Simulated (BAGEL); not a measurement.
**CASCI(8 orbitals)/cc-pVDZ (density fitting with cc-pvtz-jkfit, 4 roots) run of SiPH3F− (SMILES F[SiH-]P)**

Wanted: the energy of SiPH3F−. 

The results are computed with BAGEL 1.2.2.

8 further runs of the same task are left out: 6 that didn't finish, 2 set aside as unsound or not needed.

## (1) The molecule

SiPH3F− has 6 atoms, charge -1, and is taken as a singlet. As SMILES, `F[SiH-]P`. Geometry: relaxed at GFN2-xTB. This is one conformer, not always the lowest.

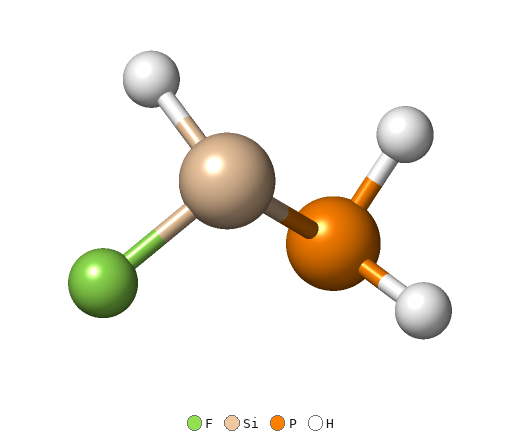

Viewed from a chosen angle; fluorine green, silicon light orange, phosphorus orange, hydrogen white.

## (2) A single-point energy at CASCI(8 orbitals)/cc-pVDZ (density fitting with cc-pvtz-jkfit, 4 roots)

input.json

```json
{ "bagel" : [

{
  "title" : "molecule",
  "basis" : "cc-pvdz.json",
  "df_basis" : "cc-pvtz-jkfit",
  "angstrom" : true,
  "geometry" : [
    { "atom" : "F", "xyz" : [   -1.456900,   -1.503930,    0.661640 ] },
    { "atom" : "Si", "xyz" : [   -0.794380,   -0.477720,   -0.510070 ] },
    { "atom" : "P", "xyz" : [    0.796600,    0.637220,    0.633420 ] },
    { "atom" : "H", "xyz" : [    0.142930,   -1.538260,   -1.038220 ] },
    { "atom" : "H", "xyz" : [    1.290210,    1.120130,   -0.555580 ] },
    { "atom" : "H", "xyz" : [    0.021550,    1.762560,    0.808810 ] }
  ]
},
{ "title" : "hf", "charge" : -1 },
{ "title" : "fci", "nstate" : 4, "charge" : -1, "ncore" : 18, "norb" : 8 }

]}
```

The basis set cc-pVDZ is read from a file made from the Basis Set Exchange's data (not shown).

Command:

```
BAGEL_NUM_THREADS=1 BAGEL input.json > input.out
```

Log:

```text
* using 1 threads per process

  ===============================================================
  ===============================================================

  *** Geometry ***

  { "atom" : "F", "xyz" : [     -2.753142,     -2.842016,      1.250318 ] },
  { "atom" : "Si", "xyz" : [     -1.501161,     -0.902760,     -0.963893 ] },
  { "atom" : "P", "xyz" : [      1.505356,      1.204171,      1.196990 ] },
  { "atom" : "H", "xyz" : [      0.270099,     -2.906890,     -1.961951 ] },
  { "atom" : "H", "xyz" : [      2.438144,      2.116739,     -1.049894 ] },
  { "atom" : "H", "xyz" : [      0.040724,      3.330756,      1.528429 ] },

  Number of auxiliary basis functions:      411

  Since a DF basis is specified, we compute 2- and 3-index integrals:
    o Being stored without compression. Storage requirement is 0.014 GB

  Number of basis functions:       65
  Number of electrons      :       41

    * METHOD: MOLECULE                             0.13

  *** RHF ***

  === Nuclear Repulsion ===
   141.6110452521

      * DIIS with orbital gradients will be used.

  === RHF iteration (cc-pvdz.json) ===
      0       -730.69949925          0.01601037           0.04
      1       -730.82929727          0.00977274           0.04
      2       -730.88095089          0.00179514           0.04
[... 10 lines of this table left out ...]
     13       -730.88379719          0.00000001           0.04
    * SCF iteration converged.

    * Permanent dipole moment:
           (   -0.501060,    -0.521551,    -0.336667) a.u.

    * METHOD: HF                                   0.60

  ---------------------------
        FCI calculation
  ---------------------------

  Performs exactly the same way as Knowles & Handy 1984 CPL

  o alpha-beta strings
      length:           112
  o size of the space
      determinant space:  3136
      spin-adapted space: 1176

  o single displacement lists (alpha)
      length:          1008
  o single displacement lists (beta)
      length:          1008
 Constructing space of all determinants that can formed by removing 1 electron from 3 alpha and 3 beta electrons.

 Space is made up of 4 determinants.
  o forming links

     guess   0:   closed 111.....             open ........
     guess   1:   closed 11......             open ..1.1...
     guess   2:   closed 11......             open ..11....
     guess   3:   closed 11......             open ..1..1..

  === FCI iteration ===

      0  0      -730.88379719     1.73e-03      0.01
      0  1      -730.68733843     1.71e-03      0.00
      0  2      -730.66478563     1.97e-03      0.00
[... 75 lines of this table left out ...]
     15  3 *    -730.68765443     6.14e-11      0.00

     * ci vector, state   0, <S^2> = 0.0000
       222.....     0.9882717427
       22....2.    -0.0590043599

     * ci vector, state   1, <S^2> = 0.0000
       22b.a...     0.6469381129
       22a.b...     0.6469381129
       22ba....    -0.2076088706
       22ab....    -0.2076088706
       22b...a.     0.1182288338
       22a...b.     0.1182288338
       2b2..a..    -0.0546389972
       2a2..b..    -0.0546389972

     * ci vector, state   2, <S^2> = 0.0000
       22a..b..     0.4772695252
       22b..a..     0.4772695252
       22ba....    -0.4682250600
       22ab....    -0.4682250600
       22b.a...    -0.0995748947
       22a.b...    -0.0995748947
       22a...b.    -0.0767983695
       22b...a.    -0.0767983695
       22....2.    -0.0568296508
       2a2.b...    -0.0566612930
       2b2.a...    -0.0566612930
       2a2..b..     0.0536710283
       2b2..a..     0.0536710283
       22...ba.     0.0505188392
       22...ab.     0.0505188392

     * ci vector, state   3, <S^2> = 0.0000
       22b..a..    -0.4764281141
       22a..b..    -0.4764281141
       22ab....    -0.4430710914
       22ba....    -0.4430710914
       22b.a...    -0.1529119316
       22a.b...    -0.1529119316
       22a...b.    -0.1057685938
       22b...a.    -0.1057685938
       22....2.    -0.0640995626
       22b....a    -0.0556364099
       22a....b    -0.0556364099
       2a2..b..    -0.0551778253
       2b2..a..    -0.0551778253
       22..ba..     0.0507984580
       22..ab..     0.0507984580

    * METHOD: FCI                                  0.14

  ===============================================================
```

It took 1.3 s on 1 thread of Intel Xeon Platinum 8488C (Sapphire Rapids), shared host; peak memory 0.08 GiB.

The roots found:

```
excited state  energy (eV)
            1        5.238
            2        5.620
            3        5.726
```

## (3) Results

At CASCI(8 orbitals)/cc-pVDZ (density fitting with cc-pvtz-jkfit, 4 roots), 18 inactive orbitals:

| quantity | value |
| --- | --- |
| energy of the lowest of 4 roots | -730.89807 Eh |
| lowest excitation energy | 5.24 eV |

**Reading.** For an anion, states without diffuse functions may be basis-held continuum.
